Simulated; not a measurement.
## Molecular dynamics of C3H10O2Si (part 1 of 5)

System: C3H10O2Si.
Method: RKS r2SCAN-D4/STO-3G.

It belongs to a series of runs on one base structure; here: dynamics from the start. Figures and captions count atoms from 1; the log counts them from 0 in places.

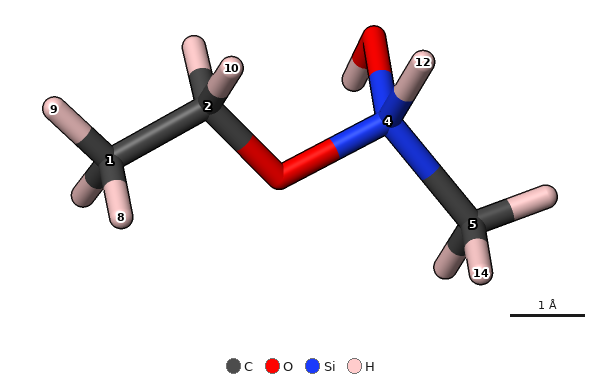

*The starting structure (stick view, seen at a tilt; atoms are numbered from 1 in the order of the input).*

Bond lengths as drawn: C–C 1.55 Å, C–H 1.10 to 1.12 Å, C–O 1.46 Å, C–Si 1.87 Å, H–O 1.02 Å, H–Si 1.45 Å and O–Si 1.71 to 1.72 Å.

Summary:

```csv
quantity,value
outcome,finished
mean temperature over the second half,26 K
trajectory,"195 steps, 48.75 fs"
ensemble,nvt_langevin
temperature in the input,50.0 K
time step,0.25 fs
potential energy (last step),−15056.7537 eV
mean-field energy (last step),−15056.6714 eV
largest force (length of the vector) (last step),0.577 eV/Å
hardware,"1 thread of Arm Neoverse V1, 24 GiB of memory available, shared host"
wall time,13 min
peak memory,0.22 GiB
```

So short a trajectory is not equilibrated. The logged temperature at the start can lie below the typed one, since it is counted over all degrees of freedom. The mean temperature stays far from the 50 K of the thermostat over the second half: the run isn't equilibrated.

Input:
```yaml
crystal:
  periodic: [false, false, false]
  atoms:
    - { symbol: C, position_ang: [0.597231, -2.590104, -0.598703] }
    - { symbol: C, position_ang: [0.828478, -1.224232, 0.107304] }
    - { symbol: O, position_ang: [-0.154411, -0.274045, -0.412809] }
    - { symbol: Si, position_ang: [0.03407, 1.248026, 0.367545] }
    - { symbol: C, position_ang: [-1.181473, 2.36294, -0.522927] }
    - { symbol: O, position_ang: [-0.247931, 1.117559, 2.048768] }
    - { symbol: H, position_ang: [-0.41598, -2.960806, -0.39006] }
    - { symbol: H, position_ang: [0.711156, -2.477024, -1.685772] }
    - { symbol: H, position_ang: [1.326662, -3.330387, -0.240134] }
    - { symbol: H, position_ang: [1.878631, -0.89359, -0.083084] }
    - { symbol: H, position_ang: [0.735455, -1.369852, 1.21075] }
    - { symbol: H, position_ang: [1.398531, 1.737988, 0.282943] }
    - { symbol: H, position_ang: [-2.206546, 1.983032, -0.452606] }
    - { symbol: H, position_ang: [-0.929543, 2.436568, -1.586578] }
    - { symbol: H, position_ang: [-1.170085, 3.376365, -0.107092] }
    - { symbol: H, position_ang: [-1.227245, 0.834861, 2.106656] }
basis:
  gaussian: { orbitals: STO-3G }
hamiltonian:
  xc: r2scan
  dispersion: d4
md:
  timestep: 0.25
  n_steps: 195
  ensemble: nvt_langevin
  temperature: 50.0
  initial_velocities: maxwell_boltzmann
  seed: 974840
  friction: 0.001
scf:
  lower_state_search: "off"
```

Command:
```bash
dft run input.yaml --threads 1 --pin off --max-ram 2048MiB --backend cpu --events-out ev --progress --plain --runs-dir out
```

Log:
```
Engine: dft, aarch64-unknown-linux-gnu
Functional definition: r2SCAN
  parameter k0 = 0.174
  parameter k1 = 0.065
  parameter a1 = 4.9479
  exchange = r2scan_x(k0 = k0, k1 = k1, a1 = a1)
  correlation = r2scan_c
these checks for a lower state are left out or cut short: stability, starts, cluster_reference, orbital_swaps, neighbouring_geometries, increment
645 factors; integrals over basis functions are off by at most 1.4e-5 eV
mean field evaluation 1: about -15054.1556 eV, gradient 2.9e1 eV
mean field evaluation 2: about -15052.3114 eV, gradient 3.9e1 eV
mean field evaluation 4: about -15056.8604 eV, gradient 1.0e0 eV
mean field evaluation 8: about -15056.7193 eV, gradient 9.1e-2 eV
mean field evaluation 16: about -15056.7194 eV, gradient 6.1e-6 eV
mean field -15056.71936807 eV, -553.3242309655 hartree, gradient 6.1e-6 eV, S^2 0.000000; 0 other end points of the search recorded, 0 dependent functions left out
the calculation of the forces begins
reference -15056.71937608 eV, -553.3242312599 hartree; 29, 29 occupied and 15, 15 virtual orbitals, 645 factors
md step     0: t =     0.00 fs  T =    46.9 K  F+E_penalty+E_count = -15056.80171847 eV  E_kin = 0.096945 eV  (13 SCF iters)
these checks for a lower state are left out or cut short: stability, starts, cluster_reference, orbital_swaps, neighbouring_geometries, increment
645 factors; integrals over basis functions are off by at most 1.4e-5 eV
mean field -15056.71891912 eV, -553.3242144669 hartree, gradient 2.4e-6 eV, S^2 0.000000; 0 other end points of the search recorded, 0 dependent functions left out
the calculation of the forces begins
reference -15056.71892713 eV, -553.3242147613 hartree; 29, 29 occupied and 15, 15 virtual orbitals, 645 factors
md step     1: t =     0.25 fs  T =    46.3 K  F+E_penalty+E_count = -15056.80126894 eV  E_kin = 0.095779 eV  (13 SCF iters)
[... from here on the SCF iterations and repeated set-up lines of each step are left out, up to the last step ...]
md step     2: t =     0.50 fs  T =    45.5 K  F+E_penalty+E_count = -15056.79995502 eV  E_kin = 0.093999 eV  (13 SCF iters)
md step     3: t =     0.75 fs  T =    44.2 K  F+E_penalty+E_count = -15056.79787162 eV  E_kin = 0.091387 eV  (13 SCF iters)
md step     4: t =     1.00 fs  T =    42.9 K  F+E_penalty+E_count = -15056.79515279 eV  E_kin = 0.088636 eV  (13 SCF iters)
md step     5: t =     1.25 fs  T =    41.8 K  F+E_penalty+E_count = -15056.79193155 eV  E_kin = 0.086511 eV  (13 SCF iters)
md step     6: t =     1.50 fs  T =    40.6 K  F+E_penalty+E_count = -15056.78840450 eV  E_kin = 0.083999 eV  (12 SCF iters)
md step     7: t =     1.75 fs  T =    38.8 K  F+E_penalty+E_count = -15056.78482373 eV  E_kin = 0.080168 eV  (12 SCF iters)
md step     8: t =     2.00 fs  T =    37.3 K  F+E_penalty+E_count = -15056.78138365 eV  E_kin = 0.077092 eV  (12 SCF iters)
md step     9: t =     2.25 fs  T =    35.4 K  F+E_penalty+E_count = -15056.77824732 eV  E_kin = 0.073249 eV  (12 SCF iters)
md step    10: t =     2.50 fs  T =    34.2 K  F+E_penalty+E_count = -15056.77550743 eV  E_kin = 0.070645 eV  (11 SCF iters)
md step    11: t =     2.75 fs  T =    33.7 K  F+E_penalty+E_count = -15056.77318948 eV  E_kin = 0.069721 eV  (11 SCF iters)
md step    12: t =     3.00 fs  T =    32.7 K  F+E_penalty+E_count = -15056.77131875 eV  E_kin = 0.067728 eV  (11 SCF iters)
md step    13: t =     3.25 fs  T =    32.3 K  F+E_penalty+E_count = -15056.76986903 eV  E_kin = 0.066742 eV  (11 SCF iters)
md step    14: t =     3.50 fs  T =    32.3 K  F+E_penalty+E_count = -15056.76876347 eV  E_kin = 0.066726 eV  (12 SCF iters)
md step    15: t =     3.75 fs  T =    31.6 K  F+E_penalty+E_count = -15056.76787636 eV  E_kin = 0.065353 eV  (12 SCF iters)
md step    16: t =     4.00 fs  T =    31.3 K  F+E_penalty+E_count = -15056.76709106 eV  E_kin = 0.064687 eV  (12 SCF iters)
md step    17: t =     4.25 fs  T =    30.9 K  F+E_penalty+E_count = -15056.76630000 eV  E_kin = 0.063847 eV  (12 SCF iters)
md step    18: t =     4.50 fs  T =    29.9 K  F+E_penalty+E_count = -15056.76538425 eV  E_kin = 0.061837 eV  (12 SCF iters)
md step    19: t =     4.75 fs  T =    29.8 K  F+E_penalty+E_count = -15056.76429256 eV  E_kin = 0.061625 eV  (12 SCF iters)
md step    20: t =     5.00 fs  T =    29.4 K  F+E_penalty+E_count = -15056.76298608 eV  E_kin = 0.060866 eV  (12 SCF iters)
md step    21: t =     5.25 fs  T =    28.7 K  F+E_penalty+E_count = -15056.76148888 eV  E_kin = 0.059383 eV  (12 SCF iters)
md step    22: t =     5.50 fs  T =    28.1 K  F+E_penalty+E_count = -15056.75986163 eV  E_kin = 0.058174 eV  (12 SCF iters)
md step    23: t =     5.75 fs  T =    27.5 K  F+E_penalty+E_count = -15056.75815628 eV  E_kin = 0.056928 eV  (12 SCF iters)
md step    24: t =     6.00 fs  T =    27.1 K  F+E_penalty+E_count = -15056.75649631 eV  E_kin = 0.056009 eV  (12 SCF iters)
md step    25: t =     6.25 fs  T =    26.1 K  F+E_penalty+E_count = -15056.75499995 eV  E_kin = 0.053905 eV  (12 SCF iters)
md step    26: t =     6.50 fs  T =    25.6 K  F+E_penalty+E_count = -15056.75381253 eV  E_kin = 0.052965 eV  (11 SCF iters)
md step    27: t =     6.75 fs  T =    25.1 K  F+E_penalty+E_count = -15056.75310153 eV  E_kin = 0.051868 eV  (11 SCF iters)
md step    28: t =     7.00 fs  T =    25.1 K  F+E_penalty+E_count = -15056.75295210 eV  E_kin = 0.051833 eV  (11 SCF iters)
md step    29: t =     7.25 fs  T =    25.5 K  F+E_penalty+E_count = -15056.75338826 eV  E_kin = 0.052770 eV  (11 SCF iters)
md step    30: t =     7.50 fs  T =    25.7 K  F+E_penalty+E_count = -15056.75441751 eV  E_kin = 0.053086 eV  (12 SCF iters)
md step    31: t =     7.75 fs  T =    26.6 K  F+E_penalty+E_count = -15056.75601329 eV  E_kin = 0.055045 eV  (12 SCF iters)
md step    32: t =     8.00 fs  T =    27.5 K  F+E_penalty+E_count = -15056.75805299 eV  E_kin = 0.056862 eV  (12 SCF iters)
md step    33: t =     8.25 fs  T =    28.8 K  F+E_penalty+E_count = -15056.76040082 eV  E_kin = 0.059539 eV  (13 SCF iters)
md step    34: t =     8.50 fs  T =    29.9 K  F+E_penalty+E_count = -15056.76291902 eV  E_kin = 0.061916 eV  (13 SCF iters)
md step    35: t =     8.75 fs  T =    30.5 K  F+E_penalty+E_count = -15056.76539697 eV  E_kin = 0.063067 eV  (13 SCF iters)
md step    36: t =     9.00 fs  T =    31.4 K  F+E_penalty+E_count = -15056.76762419 eV  E_kin = 0.064905 eV  (13 SCF iters)
md step    37: t =     9.25 fs  T =    32.4 K  F+E_penalty+E_count = -15056.76948197 eV  E_kin = 0.066920 eV  (13 SCF iters)
md step    38: t =     9.50 fs  T =    32.9 K  F+E_penalty+E_count = -15056.77086865 eV  E_kin = 0.068029 eV  (13 SCF iters)
md step    39: t =     9.75 fs  T =    34.1 K  F+E_penalty+E_count = -15056.77171450 eV  E_kin = 0.070565 eV  (13 SCF iters)
md step    40: t =    10.00 fs  T =    34.5 K  F+E_penalty+E_count = -15056.77199959 eV  E_kin = 0.071264 eV  (13 SCF iters)
md step    41: t =    10.25 fs  T =    34.6 K  F+E_penalty+E_count = -15056.77173507 eV  E_kin = 0.071468 eV  (13 SCF iters)
md step    42: t =    10.50 fs  T =    34.1 K  F+E_penalty+E_count = -15056.77099849 eV  E_kin = 0.070533 eV  (13 SCF iters)
md step    43: t =    10.75 fs  T =    33.3 K  F+E_penalty+E_count = -15056.76985604 eV  E_kin = 0.068925 eV  (13 SCF iters)
md step    44: t =    11.00 fs  T =    32.8 K  F+E_penalty+E_count = -15056.76840853 eV  E_kin = 0.067737 eV  (13 SCF iters)
md step    45: t =    11.25 fs  T =    32.1 K  F+E_penalty+E_count = -15056.76679242 eV  E_kin = 0.066359 eV  (13 SCF iters)
md step    46: t =    11.50 fs  T =    31.4 K  F+E_penalty+E_count = -15056.76516418 eV  E_kin = 0.064856 eV  (13 SCF iters)
md step    47: t =    11.75 fs  T =    30.6 K  F+E_penalty+E_count = -15056.76367736 eV  E_kin = 0.063306 eV  (13 SCF iters)
md step    48: t =    12.00 fs  T =    30.0 K  F+E_penalty+E_count = -15056.76238053 eV  E_kin = 0.062111 eV  (13 SCF iters)
md step    49: t =    12.25 fs  T =    30.0 K  F+E_penalty+E_count = -15056.76135433 eV  E_kin = 0.061996 eV  (13 SCF iters)
md step    50: t =    12.50 fs  T =    30.0 K  F+E_penalty+E_count = -15056.76064762 eV  E_kin = 0.062091 eV  (13 SCF iters)
md step    51: t =    12.75 fs  T =    29.5 K  F+E_penalty+E_count = -15056.76023664 eV  E_kin = 0.061006 eV  (13 SCF iters)
md step    52: t =    13.00 fs  T =    29.5 K  F+E_penalty+E_count = -15056.76009321 eV  E_kin = 0.061063 eV  (13 SCF iters)
md step    53: t =    13.25 fs  T =    29.6 K  F+E_penalty+E_count = -15056.76011354 eV  E_kin = 0.061135 eV  (13 SCF iters)
md step    54: t =    13.50 fs  T =    29.8 K  F+E_penalty+E_count = -15056.76019314 eV  E_kin = 0.061629 eV  (13 SCF iters)
md step    55: t =    13.75 fs  T =    29.7 K  F+E_penalty+E_count = -15056.76026271 eV  E_kin = 0.061349 eV  (12 SCF iters)
md step    56: t =    14.00 fs  T =    29.8 K  F+E_penalty+E_count = -15056.76018714 eV  E_kin = 0.061640 eV  (12 SCF iters)
md step    57: t =    14.25 fs  T =    29.6 K  F+E_penalty+E_count = -15056.75985133 eV  E_kin = 0.061182 eV  (12 SCF iters)
md step    58: t =    14.50 fs  T =    29.1 K  F+E_penalty+E_count = -15056.75922474 eV  E_kin = 0.060272 eV  (12 SCF iters)
md step    59: t =    14.75 fs  T =    28.9 K  F+E_penalty+E_count = -15056.75830974 eV  E_kin = 0.059826 eV  (12 SCF iters)
md step    60: t =    15.00 fs  T =    28.3 K  F+E_penalty+E_count = -15056.75716450 eV  E_kin = 0.058445 eV  (12 SCF iters)
md step    61: t =    15.25 fs  T =    27.6 K  F+E_penalty+E_count = -15056.75588151 eV  E_kin = 0.057171 eV  (12 SCF iters)
md step    62: t =    15.50 fs  T =    26.7 K  F+E_penalty+E_count = -15056.75450867 eV  E_kin = 0.055295 eV  (12 SCF iters)
md step    63: t =    15.75 fs  T =    26.0 K  F+E_penalty+E_count = -15056.75313185 eV  E_kin = 0.053859 eV  (12 SCF iters)
md step    64: t =    16.00 fs  T =    25.3 K  F+E_penalty+E_count = -15056.75189433 eV  E_kin = 0.052243 eV  (12 SCF iters)
md step    65: t =    16.25 fs  T =    24.7 K  F+E_penalty+E_count = -15056.75090892 eV  E_kin = 0.051131 eV  (12 SCF iters)
md step    66: t =    16.50 fs  T =    24.5 K  F+E_penalty+E_count = -15056.75024264 eV  E_kin = 0.050695 eV  (13 SCF iters)
md step    67: t =    16.75 fs  T =    24.5 K  F+E_penalty+E_count = -15056.74997432 eV  E_kin = 0.050631 eV  (13 SCF iters)
md step    68: t =    17.00 fs  T =    24.2 K  F+E_penalty+E_count = -15056.75018511 eV  E_kin = 0.050095 eV  (12 SCF iters)
md step    69: t =    17.25 fs  T =    24.2 K  F+E_penalty+E_count = -15056.75089352 eV  E_kin = 0.050069 eV  (12 SCF iters)
md step    70: t =    17.50 fs  T =    25.0 K  F+E_penalty+E_count = -15056.75205671 eV  E_kin = 0.051681 eV  (12 SCF iters)
md step    71: t =    17.75 fs  T =    25.8 K  F+E_penalty+E_count = -15056.75358184 eV  E_kin = 0.053305 eV  (12 SCF iters)
md step    72: t =    18.00 fs  T =    26.7 K  F+E_penalty+E_count = -15056.75536291 eV  E_kin = 0.055225 eV  (12 SCF iters)
md step    73: t =    18.25 fs  T =    27.5 K  F+E_penalty+E_count = -15056.75724216 eV  E_kin = 0.056971 eV  (12 SCF iters)
md step    74: t =    18.50 fs  T =    28.5 K  F+E_penalty+E_count = -15056.75905753 eV  E_kin = 0.059028 eV  (12 SCF iters)
md step    75: t =    18.75 fs  T =    29.4 K  F+E_penalty+E_count = -15056.76069561 eV  E_kin = 0.060834 eV  (12 SCF iters)
md step    76: t =    19.00 fs  T =    30.1 K  F+E_penalty+E_count = -15056.76204422 eV  E_kin = 0.062299 eV  (12 SCF iters)
md step    77: t =    19.25 fs  T =    30.8 K  F+E_penalty+E_count = -15056.76300285 eV  E_kin = 0.063673 eV  (12 SCF iters)
md step    78: t =    19.50 fs  T =    31.4 K  F+E_penalty+E_count = -15056.76352020 eV  E_kin = 0.064890 eV  (12 SCF iters)
md step    79: t =    19.75 fs  T =    31.7 K  F+E_penalty+E_count = -15056.76357511 eV  E_kin = 0.065487 eV  (12 SCF iters)
md step    80: t =    20.00 fs  T =    31.4 K  F+E_penalty+E_count = -15056.76317520 eV  E_kin = 0.064886 eV  (12 SCF iters)
md step    81: t =    20.25 fs  T =    30.4 K  F+E_penalty+E_count = -15056.76241180 eV  E_kin = 0.062848 eV  (12 SCF iters)
md step    82: t =    20.50 fs  T =    29.9 K  F+E_penalty+E_count = -15056.76132589 eV  E_kin = 0.061807 eV  (12 SCF iters)
md step    83: t =    20.75 fs  T =    28.8 K  F+E_penalty+E_count = -15056.75998284 eV  E_kin = 0.059629 eV  (12 SCF iters)
md step    84: t =    21.00 fs  T =    28.5 K  F+E_penalty+E_count = -15056.75850514 eV  E_kin = 0.058879 eV  (12 SCF iters)
md step    85: t =    21.25 fs  T =    28.2 K  F+E_penalty+E_count = -15056.75700225 eV  E_kin = 0.058375 eV  (12 SCF iters)
md step    86: t =    21.50 fs  T =    27.6 K  F+E_penalty+E_count = -15056.75557431 eV  E_kin = 0.057140 eV  (12 SCF iters)
md step    87: t =    21.75 fs  T =    26.6 K  F+E_penalty+E_count = -15056.75425595 eV  E_kin = 0.055065 eV  (12 SCF iters)
md step    88: t =    22.00 fs  T =    26.0 K  F+E_penalty+E_count = -15056.75306129 eV  E_kin = 0.053757 eV  (12 SCF iters)
md step    89: t =    22.25 fs  T =    25.8 K  F+E_penalty+E_count = -15056.75195641 eV  E_kin = 0.053414 eV  (12 SCF iters)
md step    90: t =    22.50 fs  T =    25.4 K  F+E_penalty+E_count = -15056.75088555 eV  E_kin = 0.052455 eV  (12 SCF iters)
md step    91: t =    22.75 fs  T =    25.0 K  F+E_penalty+E_count = -15056.74985758 eV  E_kin = 0.051778 eV  (12 SCF iters)
md step    92: t =    23.00 fs  T =    24.6 K  F+E_penalty+E_count = -15056.74887270 eV  E_kin = 0.050828 eV  (12 SCF iters)
md step    93: t =    23.25 fs  T =    23.9 K  F+E_penalty+E_count = -15056.74793421 eV  E_kin = 0.049433 eV  (12 SCF iters)
md step    94: t =    23.50 fs  T =    23.8 K  F+E_penalty+E_count = -15056.74699602 eV  E_kin = 0.049244 eV  (12 SCF iters)
md step    95: t =    23.75 fs  T =    23.2 K  F+E_penalty+E_count = -15056.74598065 eV  E_kin = 0.047940 eV  (12 SCF iters)
md step    96: t =    24.00 fs  T =    22.8 K  F+E_penalty+E_count = -15056.74486753 eV  E_kin = 0.047141 eV  (12 SCF iters)
md step    97: t =    24.25 fs  T =    21.9 K  F+E_penalty+E_count = -15056.74365978 eV  E_kin = 0.045237 eV  (12 SCF iters)
md step    98: t =    24.50 fs  T =    21.3 K  F+E_penalty+E_count = -15056.74237478 eV  E_kin = 0.044068 eV  (12 SCF iters)
md step    99: t =    24.75 fs  T =    20.9 K  F+E_penalty+E_count = -15056.74103396 eV  E_kin = 0.043128 eV  (12 SCF iters)
md step   100: t =    25.00 fs  T =    20.2 K  F+E_penalty+E_count = -15056.73970438 eV  E_kin = 0.041714 eV  (12 SCF iters)
md step   101: t =    25.25 fs  T =    19.4 K  F+E_penalty+E_count = -15056.73842196 eV  E_kin = 0.040142 eV  (12 SCF iters)
md step   102: t =    25.50 fs  T =    18.6 K  F+E_penalty+E_count = -15056.73725796 eV  E_kin = 0.038490 eV  (12 SCF iters)
md step   103: t =    25.75 fs  T =    18.0 K  F+E_penalty+E_count = -15056.73631608 eV  E_kin = 0.037173 eV  (12 SCF iters)
md step   104: t =    26.00 fs  T =    18.0 K  F+E_penalty+E_count = -15056.73563513 eV  E_kin = 0.037142 eV  (12 SCF iters)
md step   105: t =    26.25 fs  T =    17.8 K  F+E_penalty+E_count = -15056.73521359 eV  E_kin = 0.036779 eV  (12 SCF iters)
md step   106: t =    26.50 fs  T =    17.8 K  F+E_penalty+E_count = -15056.73510471 eV  E_kin = 0.036745 eV  (12 SCF iters)
md step   107: t =    26.75 fs  T =    17.8 K  F+E_penalty+E_count = -15056.73537956 eV  E_kin = 0.036868 eV  (12 SCF iters)
md step   108: t =    27.00 fs  T =    18.3 K  F+E_penalty+E_count = -15056.73602837 eV  E_kin = 0.037797 eV  (12 SCF iters)
md step   109: t =    27.25 fs  T =    18.9 K  F+E_penalty+E_count = -15056.73700427 eV  E_kin = 0.039011 eV  (12 SCF iters)
md step   110: t =    27.50 fs  T =    19.7 K  F+E_penalty+E_count = -15056.73826860 eV  E_kin = 0.040695 eV  (12 SCF iters)
md step   111: t =    27.75 fs  T =    20.5 K  F+E_penalty+E_count = -15056.73975701 eV  E_kin = 0.042304 eV  (12 SCF iters)
md step   112: t =    28.00 fs  T =    21.1 K  F+E_penalty+E_count = -15056.74140506 eV  E_kin = 0.043551 eV  (12 SCF iters)
md step   113: t =    28.25 fs  T =    21.8 K  F+E_penalty+E_count = -15056.74314136 eV  E_kin = 0.045161 eV  (12 SCF iters)
md step   114: t =    28.50 fs  T =    22.3 K  F+E_penalty+E_count = -15056.74487188 eV  E_kin = 0.046218 eV  (12 SCF iters)
md step   115: t =    28.75 fs  T =    23.3 K  F+E_penalty+E_count = -15056.74651378 eV  E_kin = 0.048272 eV  (12 SCF iters)
md step   116: t =    29.00 fs  T =    24.1 K  F+E_penalty+E_count = -15056.74801992 eV  E_kin = 0.049863 eV  (13 SCF iters)
md step   117: t =    29.25 fs  T =    24.8 K  F+E_penalty+E_count = -15056.74935772 eV  E_kin = 0.051261 eV  (13 SCF iters)
md step   118: t =    29.50 fs  T =    25.9 K  F+E_penalty+E_count = -15056.75049954 eV  E_kin = 0.053489 eV  (13 SCF iters)
md step   119: t =    29.75 fs  T =    26.7 K  F+E_penalty+E_count = -15056.75143354 eV  E_kin = 0.055233 eV  (13 SCF iters)
md step   120: t =    30.00 fs  T =    26.6 K  F+E_penalty+E_count = -15056.75216097 eV  E_kin = 0.054971 eV  (13 SCF iters)
```
